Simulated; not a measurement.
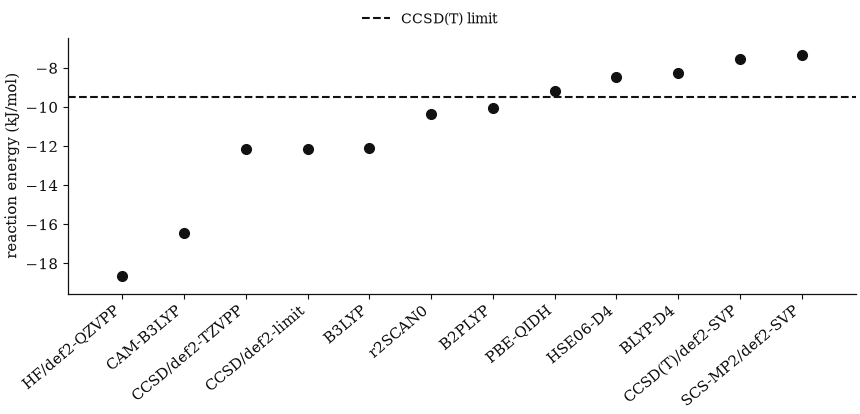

Electronic reaction energy of BNH₂Cl₂ (NB(Cl)Cl) + NH₃ (N) → BN₂H₄Cl (NB(N)Cl) + HCl (Cl) (SMILES in brackets) at several levels (functionals in def2-TZVPP unless a basis is named), isolated molecules at PBE0-D4 triple-zeta geometries, minima by their frequencies, no zero-point or thermal terms. The line is frozen-core CCSD(T) at the basis limit (MP2 extrapolated from triple and quadruple zeta, plus CCSD(T) less MP2 in a smaller set). B2PLYP and PBE-QIDH hold a correlation term that converges slowly with the basis, so part of the distance to the limit is basis error. No dispersion term is added to CAM-B3LYP, B3LYP, r2SCAN0, B2PLYP and PBE-QIDH. The distance of CCSD/def2-TZVPP, CCSD(T)/def2-SVP and SCS-MP2/def2-SVP to the limit includes basis error.

Which level comes closest to the line (CCSD(T) limit), and which misses most?

Answer. Closest PBE-QIDH (−9.2 kJ/mol), against −9.5 kJ/mol; farthest HF/def2-QZVPP (−18.6 kJ/mol).

What do zero-point energy and temperature add?

Answer. Zero-point change −6.6 kJ/mol; at 298.15 K and 1 bar the CCSD(T) limit plus thermal terms gives an enthalpy of reaction of −15.5 and a free energy of −14.4 kJ/mol (harmonic PBE0-D4 modes, ideal gas).
